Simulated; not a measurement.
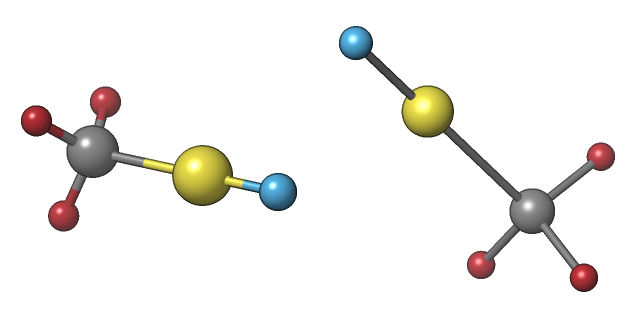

Figure made from data computed with an electronic-structure code.

Two views of one molecule. Colours: fluorine blue, magnesium yellow, silicon grey, hydrogen red.

Describe the molecule.

The molecule is FH3MgSi. Its SMILES string is `[F][Mg][SiH3]`. Among its groups: Si–H bond. Coordination: 1 Mg linear; 1 Si tetrahedral.

Timing: the PBE0-D4/def2-TZVP relaxation behind this (6 atoms in its input) took 11 s on 2 threads of Arm Neoverse V1. The host was shared, so the time is rough. The program was a development build.
